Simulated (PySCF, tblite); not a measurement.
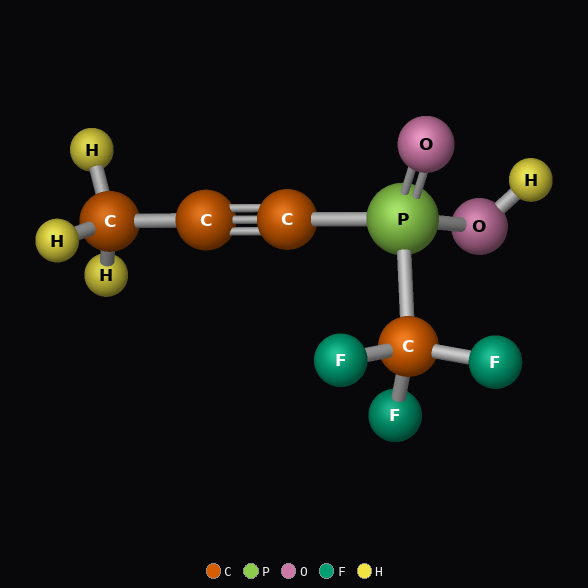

A ball-and-stick model of a molecule. Multiple sticks mark multiple bonds (one Kekulé form).

The computed structure is the end point of a GFN2-xTB optimisation. A GFN2-xTB frequency run at this geometry shows a minimum.

Question: What is the molecular formula?

Answer: C4H4F3O2P, 14 atoms: 4 carbon, 4 hydrogen, 3 fluorine, 2 oxygen and 1 phosphorus.

Question: Name functional groups in it.

Answer: Among them: alkyne, C–F bond.

The parts below concern this one geometry. Atoms keep their numbers from picture to picture.

**Symmetry**

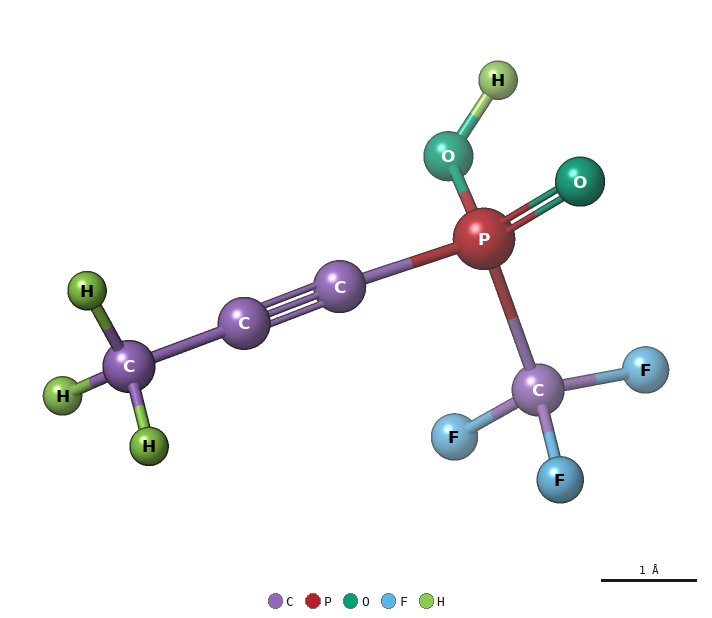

Depth is shown by fading: the farther an atom, the more it takes the colour of the background. A GFN2-xTB frequency run at this geometry shows a minimum. Masses are those of the most abundant isotopes; constants are for the rigid equilibrium geometry.

Question: Classify the rotor and give the rotational constants (cm⁻¹).

Answer: An asymmetric top (C1): A = 0.0532, B = 0.0272, C = 0.0229 cm⁻¹. Ray's parameter κ is −0.71, nearer the prolate limit.

**Electronic properties**

A GFN2-xTB frequency run at this geometry shows a minimum. Level of theory: PBE0/pcSseg-1, gas phase (PySCF 2.14.0).

Question: What is the dipole moment?

Answer: 4.35 D.

Question: Give the HOMO energy (Kohn–Sham orbital) at this level.

Answer: −8.61 eV.

Question: Give the LUMO energy (Kohn–Sham orbital) at this level.

Answer: −0.76 eV.

**NMR shielding**

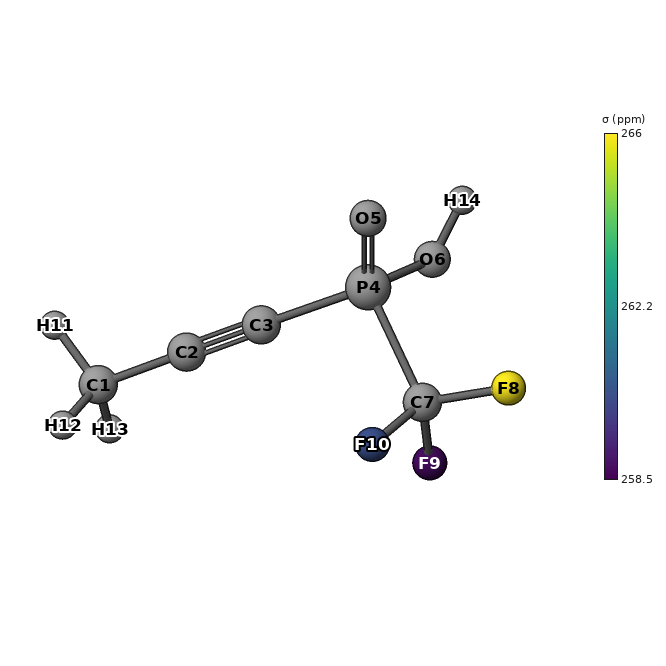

Atoms are coloured by their isotropic NMR shieldings (F only, the others grey). A GFN2-xTB frequency run at this geometry shows a minimum. Properties computed with GIAO PBE0/pcSseg-1 NMR shielding, non-relativistic, gas phase (PySCF 2.14.0).

List the isotropic NMR shieldings of the F atoms.

```tsv
atom	σ (ppm)
F8	265.9
F9	258.8
F10	260.3
```

**Quadrupole coupling**

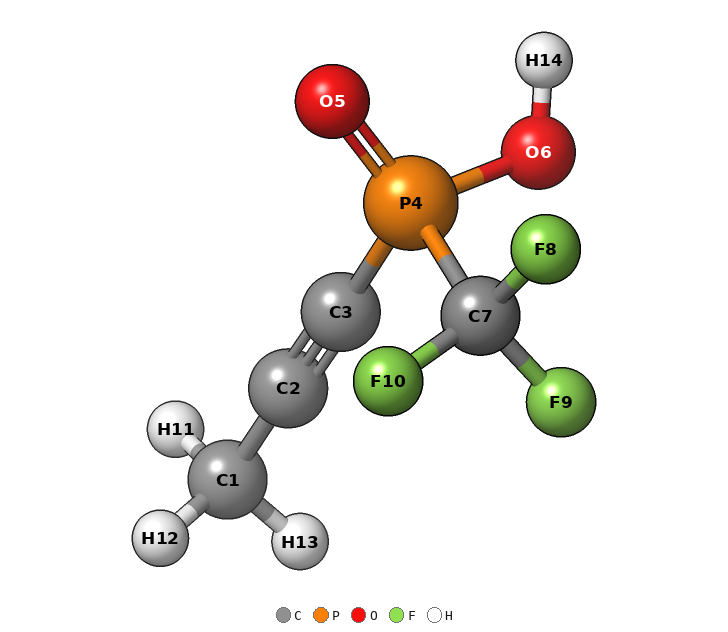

A GFN2-xTB frequency run at this geometry shows a minimum. Electric field gradients from the ground-state density, PBE0/pcSseg-1 (PySCF 2.14.0), non-relativistic apart from any core potentials.

Give the largest field-gradient component, the quadrupole coupling constant and the asymmetry for 17O at O5 (Q = −25.6 mb), 17O at O6 (Q = −25.6 mb), 2H at H11 (Q = 2.86 mb), 2H at H12 (Q = 2.86 mb).

| atom | V_zz (a.u.) | e²qQ/h (MHz) | η |
| --- | --- | --- | --- |
| O5 | 0.777 | −4.67 | 0.18 |
| O6 | 1.539 | −9.26 | 0.74 |
| H11 | 0.307 | 0.206 | 0.03 |
| H12 | 0.307 | 0.206 | 0.03 |

**Bond orders**

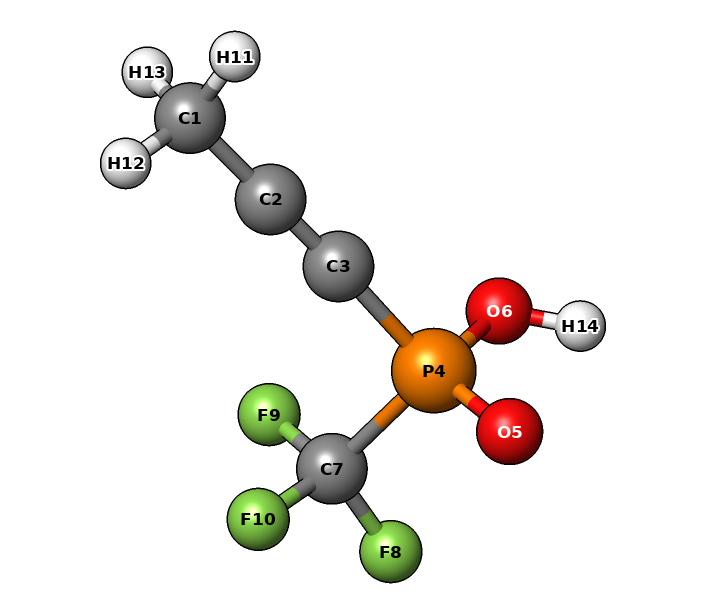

Every bond is drawn as one stick. A GFN2-xTB frequency run at this geometry shows a minimum. Level of theory: PBE0/pcSseg-1 (PySCF 2.14.0).

Question: Which bond has the highest Mayer bond order?

Answer: C2–C3, 2.73, at a length of 1.204 Å.

List the Mayer bond orders of C1–C2, C1–H11, C1–H12, C1–H13, C2–C3, C3–P4, P4–O5, P4–O6, P4–C7, O6–H14, C7–F8, C7–F9, C7–F10.

```
  bond  Mayer order  length (Å)
 C1–C2         1.20       1.437
C1–H11         0.92       1.089
C1–H12         0.91       1.089
C1–H13         0.92       1.089
 C2–C3         2.73       1.204
 C3–P4         0.86       1.756
 P4–O5         1.97       1.458
 P4–O6         1.08       1.595
 P4–C7         0.79       1.884
O6–H14         0.92       0.961
 C7–F8         0.98       1.336
 C7–F9         0.98       1.336
C7–F10         0.99       1.335
```

The geometry is semi-empirical. Around P such bond lengths and angles can be off by a tenth of an ångström or more and by several degrees, and values that hang on the shape move with them.

Wall times with 14 atoms in the input: PBE0/pcSseg-1 NMR shielding in PySCF, 24 s, on one thread of Intel Xeon 6975P-C. The hosts were shared with other jobs, which can slow a run.
